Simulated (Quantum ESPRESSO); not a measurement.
# The (110) face of bcc Mo (7-atom slab): surface electronic structure, part 3 of 4

How far below the vacuum do the levels of the (110) face of bcc Mo (7-atom slab) lie, and where along the normal do they sit?

Quantum ESPRESSO 7.5; DFT, PBEsol, plane waves, ultrasoft GBRV pseudopotentials, scalar-relativistic.

So far, work function, upper face (eV): step 4 (planar potential and vacuum level) 4.66.

## Step 5: Projected DOS and spectra

projwfc.x splits the states by atom and shell, which the spectra need, since each shell has its own cross section.

projwfc.in reads:

```
&projwfc
  prefix = 'pes'
  outdir = './tmp'
  filpdos = 'pes'
  ngauss = 0
  degauss = 0.01102
  DeltaE = 0.05
  Emin = -19.79
  Emax = 22.21
/
```

Launch:

```console
> OMP_NUM_THREADS=1 mpirun -n 4 projwfc.x -in projwfc.in > projwfc.out
```

Output:

```text
[banner, memory and clock lines left out]
Program PROJWFC v.7.5 starts

          URL

     ./tmp/pes.save/

     IMPORTANT: XC functional enforced from input :
     Exchange-correlation= PBESOL
                           (   1   4  10   8   0   0   0)
     Any further DFT definition will be discarded
     Please, verify this is what you really want

     Check: negative core charge=   -0.000001

     negative rho (up, down):  2.990E-03 0.000E+00

     Gaussian broadening (read from input): ngauss,degauss=   0    0.011020

     Calling projwave ....
     one sub-group per band group will be used

     linear algebra parallelized on   4 procs

  Problem Sizes
  natomwfc =           91
  nx       =           46
  nbnd     =           57
  nkstot   =           73
  npwx     =         1516
  nkb      =          126

     Atomic states used for projection
     (read from pseudopotential files):

     state #   1: atom   1 (Mo ), wfc  1 (l=0 m= 1)
     state #   2: atom   1 (Mo ), wfc  2 (l=1 m= 1)
     state #   3: atom   1 (Mo ), wfc  2 (l=1 m= 2)
     state #   4: atom   1 (Mo ), wfc  2 (l=1 m= 3)
     state #   5: atom   1 (Mo ), wfc  3 (l=2 m= 1)
     state #   6: atom   1 (Mo ), wfc  3 (l=2 m= 2)
     state #   7: atom   1 (Mo ), wfc  3 (l=2 m= 3)
     state #   8: atom   1 (Mo ), wfc  3 (l=2 m= 4)
     state #   9: atom   1 (Mo ), wfc  3 (l=2 m= 5)
     state #  10: atom   1 (Mo ), wfc  4 (l=0 m= 1)
     state #  11: atom   1 (Mo ), wfc  5 (l=1 m= 1)
     state #  12: atom   1 (Mo ), wfc  5 (l=1 m= 2)
     state #  13: atom   1 (Mo ), wfc  5 (l=1 m= 3)
     state #  14: atom   2 (Mo ), wfc  1 (l=0 m= 1)
     state #  15: atom   2 (Mo ), wfc  2 (l=1 m= 1)
     state #  16: atom   2 (Mo ), wfc  2 (l=1 m= 2)
[...]
state #  84: atom   7 (Mo ), wfc  3 (l=2 m= 2)
     state #  85: atom   7 (Mo ), wfc  3 (l=2 m= 3)
     state #  86: atom   7 (Mo ), wfc  3 (l=2 m= 4)
     state #  87: atom   7 (Mo ), wfc  3 (l=2 m= 5)
     state #  88: atom   7 (Mo ), wfc  4 (l=0 m= 1)
     state #  89: atom   7 (Mo ), wfc  5 (l=1 m= 1)
     state #  90: atom   7 (Mo ), wfc  5 (l=1 m= 2)
     state #  91: atom   7 (Mo ), wfc  5 (l=1 m= 3)

 k =   0.0000000000  0.0000000000  0.0000000000
==== e(   1) =   -51.00823 eV ====
     psi = 0.192*[#  14]+0.192*[#  66]+0.139*[#  40]+0.136*[#  27]+0.136*[#  53]
          +0.029*[#   1]+0.029*[#  79]+0.019*[#  49]+0.018*[#  36]+0.018*[#  62]
          +0.016*[#  11]+0.016*[#  89]+0.014*[#  10]+0.014*[#  88]+0.011*[#  23]
          +0.011*[#  75]+0.005*[#  24]+0.005*[#  76]
    |psi|^2 = 1.000
==== e(   2) =   -50.98975 eV ====
     psi = 0.275*[#  14]+0.275*[#  66]+0.076*[#  27]+0.076*[#  53]+0.051*[#  50]
          +0.045*[#   1]+0.045*[#  79]+0.039*[#  37]+0.039*[#  63]+0.018*[#  11]
          +0.018*[#  89]+0.013*[#  10]+0.013*[#  88]+0.004*[#  23]+0.004*[#  75]
          +0.003*[#  36]+0.003*[#  62]
    |psi|^2 = 1.000
==== e(   3) =   -50.92382 eV ====
     psi = 0.339*[#  40]+0.130*[#  14]+0.130*[#  66]+0.084*[#  37]+0.084*[#  63]
          +0.048*[#  27]+0.048*[#  53]+0.034*[#   1]+0.034*[#  79]+0.026*[#  24]
          +0.026*[#  76]+0.005*[#  11]+0.005*[#  89]+0.002*[#  10]+0.002*[#  88]

    |psi|^2 = 1.000
==== e(   4) =   -50.83211 eV ====
     psi = 0.305*[#  27]+0.305*[#  53]+0.083*[#  50]+0.052*[#  14]+0.052*[#  66]
          +0.049*[#  24]+0.049*[#  76]+0.040*[#   1]+0.040*[#  79]+0.004*[#  37]
          +0.004*[#  63]+0.003*[#  36]+0.003*[#  62]+0.003*[#  31]+0.003*[#  57]
          +0.001*[#  11]+0.001*[#  89]
    |psi|^2 = 1.000
==== e(   5) =   -50.76412 eV ====
     psi = 0.341*[#  40]+0.222*[#  27]+0.222*[#  53]+0.036*[#   1]+0.036*[#  79]
          +0.034*[#  24]+0.034*[#  76]+0.012*[#  37]+0.012*[#  63]+0.009*[#  14]
          +0.009*[#  66]+0.007*[#  44]+0.007*[#  49]+0.004*[#  31]+0.004*[#  57]
          +0.004*[#  36]+0.004*[#  62]
    |psi|^2 = 1.000
==== e(   6) =   -50.66737 eV ====
     psi = 0.345*[#   1]+0.345*[#  79]+0.085*[#  14]+0.085*[#  66]+0.027*[#  24]
          +0.027*[#  76]+0.015*[#  27]+0.015*[#  53]+0.009*[#  23]+0.009*[#  75]
          +0.007*[#  11]+0.007*[#  89]+0.005*[#  50]+0.004*[#   5]+0.004*[#  83]
          +0.003*[#  18]+0.003*[#  70]+0.002*[#  37]+0.002*[#  63]
    |psi|^2 = 1.000
==== e(   7) =   -50.66579 eV ====
     psi = 0.334*[#   1]+0.334*[#  79]+0.087*[#  14]+0.087*[#  66]+0.026*[#  27]
          +0.026*[#  53]+0.021*[#  24]+0.021*[#  76]+0.010*[#  40]+0.009*[#  23]
          +0.009*[#  75]+0.007*[#  11]+0.007*[#  89]+0.004*[#   5]+0.004*[#  83]
          +0.003*[#  18]+0.003*[#  70]+0.001*[#  31]+0.001*[#  57]
    |psi|^2 = 1.000
==== e(   8) =   -25.69145 eV ====
     psi = 0.176*[#  41]+0.171*[#  28]+0.171*[#  54]+0.162*[#  15]+0.162*[#  67]
          +0.061*[#   2]+0.061*[#  80]+0.007*[#  37]+0.007*[#  63]+0.006*[#  50]
          +0.005*[#  24]+0.005*[#  76]+0.002*[#  11]+0.002*[#  89]
    |psi|^2 = 1.000
==== e(   9) =   -25.58874 eV ====
     psi = 0.256*[#  15]+0.256*[#  67]+0.128*[#   2]+0.128*[#  80]+0.093*[#  28]
          +0.093*[#  54]+0.009*[#  24]+0.009*[#  76]+0.005*[#  37]+0.005*[#  63]
[...]
|psi|^2 = 1.000
==== e(  10) =   -25.32304 eV ====
     psi = 0.321*[#  41]+0.147*[#   2]+0.147*[#  80]+0.104*[#  15]+0.104*[#  67]
[...]
+0.002*[#  76]+0.002*[#  37]+0.002*[#  63]
    |psi|^2 = 1.000
==== e(  11) =   -24.97149 eV ====
     psi = 0.299*[#  28]+0.299*[#  54]+0.177*[#   2]+0.177*[#  80]+0.009*[#  49]
[...]
+0.004*[#  89]+0.002*[#  15]+0.002*[#  67]
    |psi|^2 = 1.000
==== e(  12) =   -24.74269 eV ====
     psi = 0.231*[#  16]+0.231*[#  68]+0.150*[#  29]+0.150*[#  55]+0.127*[#  42]
[...]
+0.004*[#  64]+0.004*[#  51]+0.001*[#  12]+0.001*[#  90]
    |psi|^2 = 1.000
==== e(  13) =   -24.71627 eV ====
     psi = 0.326*[#  16]+0.326*[#  68]+0.092*[#  29]+0.092*[#  55]+0.064*[#   3]
[...]
+0.002*[#  12]+0.002*[#  90]
    |psi|^2 = 1.000
==== e(  14) =   -24.64220 eV ====
     psi = 0.293*[#  41]+0.193*[#   2]+0.193*[#  80]+0.078*[#  28]+0.078*[#  54]
[...]
+0.001*[#  88]+0.001*[#  89]
    |psi|^2 = 1.000
==== e(  15) =   -24.59899 eV ====
     psi = 0.425*[#  42]+0.135*[#  16]+0.135*[#  68]+0.078*[#  29]+0.078*[#  55]
[...]
+0.003*[#  38]+0.003*[#  64]+0.002*[#  12]+0.002*[#  90]
    |psi|^2 = 1.000
==== e(  16) =   -24.45376 eV ====
     psi = 0.365*[#  29]+0.365*[#  55]+0.067*[#   3]+0.067*[#  81]+0.042*[#  16]
[...]
+0.002*[#  12]+0.002*[#  90]+0.001*[#  45]
    |psi|^2 = 1.000
[...]
+0.004*[#  62]
[...]
+0.002*[#  56]
[...]
+0.001*[#  16]+0.001*[#  68]
[...]
+0.007*[#  65]
[...]
+0.001*[#  75]
[...]
+0.001*[#  69]
[...]
+0.020*[#  65]
[...]
+0.002*[#  38]+0.002*[#  64]
[...]
+0.009*[#  77]+0.003*[#  38]+0.003*[#  64]+0.002*[#  51]
[...]
psi = 0.474*[#   4]+0.474*[#  82]+0.025*[#  13]+0.025*[#  91]
[...]
psi = 0.474*[#   4]+0.474*[#  82]+0.025*[#  13]+0.025*[#  91]
[...]
+0.001*[#   2]+0.001*[#  80]
[...]
+0.003*[#   2]+0.003*[#  80]+0.002*[#  28]+0.002*[#  54]
[...]
+0.002*[#  80]
[...]
+0.002*[#  79]+0.002*[#  27]+0.002*[#  53]
[...]
+0.001*[#  15]+0.001*[#  67]+0.001*[#  86]
[...]
+0.005*[#  89]+0.003*[#  41]
[...]
+0.002*[#  66]
[...]
+0.058*[#   9]+0.058*[#  87]
[...]
+0.100*[#  61]
[...]
+0.077*[#  35]+0.077*[#  61]
[...]
+0.007*[#  74]
[...]
+0.048*[#  22]+0.048*[#  74]
[...]
+0.003*[#  60]+0.002*[#   1]+0.002*[#  79]
[...]
+0.073*[#  61]
[...]
+0.110*[#   9]+0.110*[#  87]
[...]
+0.055*[#   6]+0.055*[#  84]
[...]
+0.001*[#  54]
[...]
+0.008*[#  76]+0.007*[#  31]+0.007*[#  57]
[...]
+0.001*[#  53]+0.002*[#  60]+0.002*[#  80]
[...]
+0.107*[#  58]
[...]
+0.061*[#  32]+0.061*[#  58]
[...]
+0.001*[#  66]
[...]
+0.005*[#  57]+0.004*[#  18]+0.004*[#  70]+0.002*[#  49]
[...]
+0.002*[#  71]
[...]
k =   0.0000000000  0.0883883200  0.0000000000
[...]
+0.002*[#  75]+0.002*[#  36]+0.002*[#  62]
[...]
+0.001*[#  10]+0.001*[#  88]
[...]
+0.004*[#  24]+0.004*[#  76]+0.001*[#  11]+0.001*[#  89]
[...]
+0.002*[#  76]+0.002*[#  37]+0.002*[#  63]
[...]
+0.003*[#  38]+0.003*[#  64]+0.001*[#  12]+0.001*[#  90]
[...]
+0.002*[#  12]+0.002*[#  90]+0.001*[#  45]
[...]
+0.005*[#  65]+0.002*[#  28]+0.002*[#  54]
[...]
+0.009*[#  77]+0.003*[#  38]+0.003*[#  64]+0.002*[#  51]
[...]
+0.002*[#  37]+0.002*[#  63]+0.001*[#   2]+0.001*[#  80]
[...]
+0.099*[#  61]+0.001*[#  25]+0.001*[#  77]
[...]
+0.077*[#  35]+0.077*[#  61]+0.002*[#  51]
[...]
+0.007*[#  58]+0.002*[#   6]+0.002*[#  84]
[...]
+0.002*[#  13]+0.002*[#  91]+0.001*[#  20]+0.001*[#  72]
[...]
+0.002*[#  13]+0.002*[#  91]+0.001*[#  24]+0.001*[#  76]
[...]
+0.001*[#  27]+0.001*[#  53]+0.001*[#  14]+0.001*[#  66]
[...]
+0.002*[#  10]+0.002*[#  88]+0.002*[#  52]+0.001*[#  44]
[...]
k =   0.0000000000  0.1767766400  0.0000000000
[...]
k =   0.0000000000  0.2651649600  0.0000000000
[...]
+0.002*[#  71]
[...]
k =   0.0000000000  0.3535532800  0.0000000000
[...]
+0.001*[#  63]
[...]
psi = 0.358*[#   1]+0.358*[
[... cut ...]
-0.5000000000  0.5303299200  0.0000000000
[...]
+0.002*[#  37]+0.002*[#  63]+0.001*[#  39]+0.001*[#  65]
[...]
+0.002*[#  71]
[...]
+0.003*[#  14]+0.003*[#  66]+0.002*[#  19]+0.002*[#  71]
[...]
+0.003*[#  14]+0.003*[#  66]+0.002*[#  19]+0.002*[#  71]
[...]
+0.001*[#  26]+0.001*[#  78]+0.001*[#  23]+0.001*[#  75]
[...]
+0.002*[#  62]+0.001*[#  39]+0.001*[#  65]
[...]
+0.001*[#  24]+0.001*[#  76]
[...]
+0.002*[#  31]+0.002*[#  48]+0.002*[#  57]+0.001*[#  47]
[...]
+0.001*[#  70]+0.001*[#  91]
[...]
+0.001*[#  70]+0.001*[#  35]+0.001*[#  44]+0.001*[#  61]
[...]
+0.002*[#  71]+0.002*[#  37]+0.002*[#  63]
[...]
+0.001*[#  11]+0.001*[#  50]+0.001*[#  89]
[...]
+0.001*[#  67]
[...]
+0.001*[#  63]
[...]
+0.001*[#  58]+0.001*[#  91]
[...]
+0.001*[#  37]+0.001*[#  63]+0.001*[#   9]
[...]
+0.001*[#  65]+0.001*[#  31]
[...]
+0.001*[#  76]
[...]
+0.002*[#  38]+0.002*[#  64]+0.001*[#  39]+0.001*[#  65]
[...]
+0.001*[#  39]+0.001*[#  65]
[...]
+0.002*[#  67]
[...]
+0.002*[#  90]+0.001*[#   9]+0.001*[#  87]
[...]
+0.002*[#   2]+0.002*[#  80]
[...]
+0.001*[#  55]+0.001*[#  91]+0.001*[#  18]+0.001*[#  70]
    |psi|^2 = 0.999
==== e(  30) =     5.42774 eV ====
     psi = 0.121*[#  32]+0.121*[#  58]+0.091*[#  48]+0.084*[#  33]+0.084*[#  59]
[...]
+0.001*[#  38]+0.001*[#  52]+0.001*[#  64]
    |psi|^2 = 1.000
==== e(  31) =     5.74956 eV ====
     psi = 0.118*[#  22]+0.118*[#  74]+0.048*[#  32]+0.048*[#  58]+0.041*[#   6]
[...]
+0.001*[#  57]
    |psi|^2 = 0.999
==== e(  32) =     5.75934 eV ====
     psi = 0.096*[#  19]+0.096*[#  71]+0.089*[#  20]+0.089*[#  72]+0.060*[#  35]
[...]
+0.001*[#  66]+0.001*[#   5]+0.001*[#  83]
    |psi|^2 = 0.999
==== e(  33) =     6.27765 eV ====
     psi = 0.160*[#  48]+0.063*[#  22]+0.063*[#  74]+0.046*[#  47]+0.043*[#  49]
[...]
+0.001*[#  29]+0.001*[#  55]
    |psi|^2 = 0.999
==== e(  34) =     6.43617 eV ====
     psi = 0.133*[#   9]+0.133*[#  87]+0.067*[#  46]+0.058*[#  45]+0.049*[#  20]
[...]
+0.001*[#  89]+0.001*[#  50]
    |psi|^2 = 0.999
==== e(  35) =     6.63563 eV ====
     psi = 0.105*[#  35]+0.105*[#  61]+0.089*[#   9]+0.089*[#  87]+0.045*[#  34]
[...]
+0.001*[#  58]+0.001*[#   3]+0.001*[#  81]
    |psi|^2 = 0.999
==== e(  36) =     6.85796 eV ====
     psi = 0.171*[#  45]+0.083*[#  18]+0.083*[#  31]+0.083*[#  57]+0.083*[#  70]
[...]
+0.006*[#  77]+0.005*[#  50]+0.005*[#  37]+0.005*[#  63]+0.004*[#   9]
          +0.004*[#  87]+0.004*[#  46]+0.003*[#  38]+0.003*[#  64]+0.003*[#   5]
          +0.003*[#  83]+0.002*[#  10]+0.002*[#  39]+0.002*[#  65]+0.002*[#  88]

    |psi|^2 = 0.999
==== e(  37) =     6.87490 eV ====
     psi = 0.167*[#  44]+0.139*[#  48]+0.079*[#  32]+0.079*[#  58]+0.066*[#  47]
          +0.039*[#  19]+0.039*[#  71]+0.034*[#  18]+0.034*[#  70]+0.034*[#  31]
          +0.034*[#  57]+0.024*[#  22]+0.024*[#  74]+0.022*[#  35]+0.022*[#  61]
          +0.020*[#   5]+0.020*[#  83]+0.012*[#   9]+0.012*[#  87]+0.010*[#  21]
          +0.010*[#  73]+0.010*[#  34]+0.010*[#  60]+0.008*[#  51]+0.007*[#   8]
          +0.007*[#  86]+0.005*[#  52]+0.003*[#   7]+0.003*[#  85]+0.002*[#  33]
          +0.002*[#  59]+0.001*[#   6]+0.001*[#  24]+0.002*[#  26]+0.001*[#  3
```

Wall time 4.8 s (4 MPI ranks of Intel Xeon Platinum 8488C (Sapphire Rapids), shared host); 19 s of CPU time.

Numbers from this step:

```
zero of energy                                 : Fermi level
share of occupied states in no projected shell : 0.0024 of the occupied states in the window
DOS at the Fermi level                         : 5.058 states/eV/cell
```

The DOS has structure finer than the step of the table below, so its rows give means over 1 eV, whole bins alone (the curve runs from -8.92 to -0.122 eV). Peaks (eV: height): total -3.9: 9.96, -3.0: 12.7, -1.7: 11.5; Mo 4d -3.9: 7.84, -3.0: 11.7, -1.7: 9.41; Mo 5p -3.9: 1.22, -3.0: 0.821, -1.7: 1.75, -0.7: 1.21; Mo 5s -4.8: 1.22, -1.7: 0.327.

The DOS by E, zero at the Fermi level; means over each step; values in states/eV/cell:

| E (eV) | total | Mo 4d | Mo 5p | Mo 5s |
| --- | --- | --- | --- | --- |
| -8 | 0 | 0 | 0 | 7.8e-6 |
| -7 | 0.162 | 0.00103 | 0.0320 | 0.129 |
| -6 | 0.612 | 0.0480 | 0.211 | 0.353 |
| -5 | 5.23 | 3.51 | 0.798 | 0.921 |
| -4 | 8.47 | 6.60 | 1.07 | 0.796 |
| -3 | 9.98 | 9.16 | 0.668 | 0.130 |
| -2 | 8.88 | 7.50 | 1.13 | 0.214 |
| -1 | 6.36 | 4.90 | 1.22 | 0.217 |

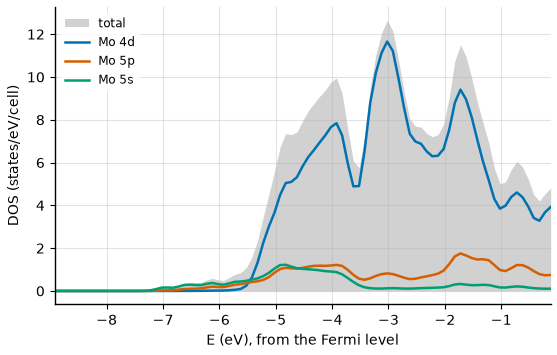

DOS against E.

Sums over each group's atoms; a table of it gives point samples, which can step over narrow peaks. The DOS of the group by E, zero at the Fermi level; 7 of 15 lines; values in states/eV:

| E (eV) | other layers: Mo 4d | layer 2: Mo 4d | layer 3: Mo 4d | layer 1: Mo 4d | middle: Mo 4d | other layers: Mo 5p | other layers: Mo 5s |
| --- | --- | --- | --- | --- | --- | --- | --- |
| -8 | 0 | 0 | 0 | 0 | 0 | 0 | 0 |
| -7 | 1.8e-4 | 9.7e-5 | 2.7e-5 | 5.1e-5 | 2.4e-5 | 0.00893 | 0.0512 |
| -6 | 0.00822 | 0.00370 | 0.00284 | 0.00167 | 0.00351 | 0.0810 | 0.146 |
| -5 | 1.64 | 0.719 | 0.673 | 0.250 | 0.563 | 0.359 | 0.440 |
| -4 | 3.15 | 1.20 | 0.932 | 1.01 | 1.20 | 0.517 | 0.379 |
| -3 | 4.82 | 1.77 | 1.71 | 1.34 | 1.45 | 0.322 | 0.0567 |
| -2 | 2.94 | 0.875 | 1.03 | 1.04 | 1.20 | 0.452 | 0.0829 |
| -1 | 1.84 | 0.441 | 0.474 | 0.929 | 0.428 | 0.447 | 0.0844 |

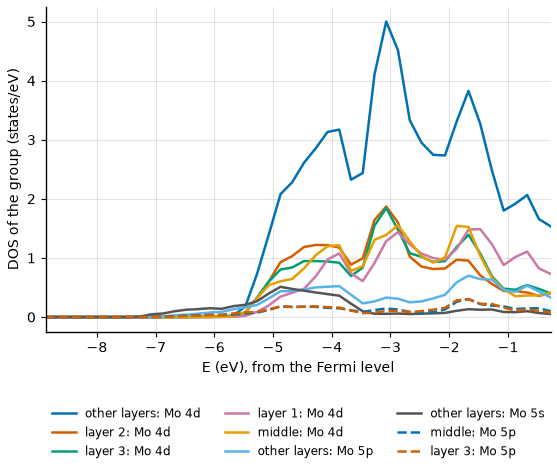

DOS of the group, plotted against E.

This run's widths, added to any smearing of the DOS itself: Gaussian 0.2 eV, Lorentzian 0.2 eV plus 0.05 an eV of depth. The intensity by binding energy, zero at the Fermi level; values in % of the maximum within 13 eV:

| binding energy (eV) | 21.2 eV | 40.8 eV | 150 eV | 1486.7 eV | 9251.7 eV |
| --- | --- | --- | --- | --- | --- |
| -1 | 2.13 | 2.25 | 2.21 | 2.14 | 2.23 |
| 0 | 23.9 | 26.2 | 25.0 | 23.7 | 22.8 |
| 1 | 52.2 | 57.5 | 55.1 | 51.9 | 53.1 |
| 2 | 78.1 | 79.5 | 79.1 | 78.4 | 72.8 |
| 3 | 99.6 | 99.6 | 99.6 | 99.6 | 84.9 |
| 4 | 71.4 | 71.6 | 74.5 | 73.9 | 98.0 |
| 5 | 37.1 | 35.1 | 39.8 | 40.7 | 77.2 |
| 6 | 5.00 | 4.81 | 6.47 | 6.43 | 24.4 |
| 7 | 1.81 | 1.78 | 2.40 | 2.36 | 9.60 |
| 8 | 0.987 | 0.975 | 1.09 | 1.09 | 2.29 |

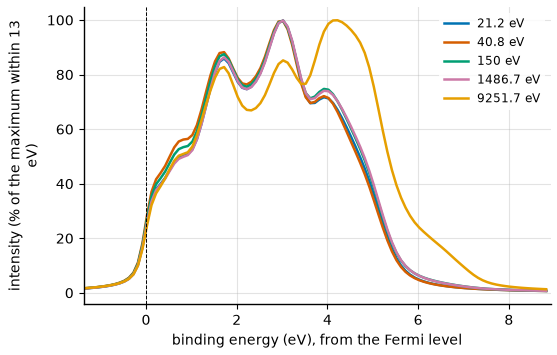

Intensity against binding energy.

Maxima picked by a test of local sharpness, so broad peaks and shoulders can be missing; peaks within 0.45 eV of a curve's cut are left out. Valence peaks, by row:

| photon energy (eV) | binding energy (eV) | height (% of the maximum within 13 eV) | main shell | its share (%) |
| --- | --- | --- | --- | --- |
| 21.2 | 3.947 | 71.75 | Mo 4d | 99.33 |
| 21.2 | 2.997 | 100 | Mo 4d | 99.69 |
| 21.2 | 1.697 | 85.98 | Mo 4d | 99.33 |
| 40.8 | 3.947 | 72.13 | Mo 4d | 99.56 |
| 40.8 | 2.997 | 100 | Mo 4d | 99.87 |
| 40.8 | 1.697 | 88.5 | Mo 4d | 99.77 |
| 150 | 3.947 | 74.87 | Mo 4d | 94.36 |
| 150 | 2.997 | 100 | Mo 4d | 98.58 |
| 150 | 1.697 | 87.66 | Mo 4d | 97.47 |
| 1487 | 3.947 | 74.19 | Mo 4d | 94.73 |
| 1487 | 2.997 | 100 | Mo 4d | 98.43 |
| 1487 | 1.697 | 86.39 | Mo 4d | 96.95 |
| 9252 | 4.197 | 100 | Mo 4d | 47.66 |
| 9252 | 3.047 | 85.26 | Mo 4d | 82.32 |
| 9252 | 1.697 | 82.97 | Mo 4d | 72.08 |

[end of part 3 of 4]

[Logs are printed without paths, hosts, clocks, repeated set-up lines and the standing remarks that a program may print on its own settings, such as how far it seeks lower states.]

[Hosts, paths, dates, database ids (printed as entryN), source tags and the programs' standing remarks are cut or masked in the printed files.]

[Maps of the electrostatic potential energy from the unnamed code leave out the sawtooth potential of an applied field or a dipole correction, so their vacuum need not be flat; work functions include it.]
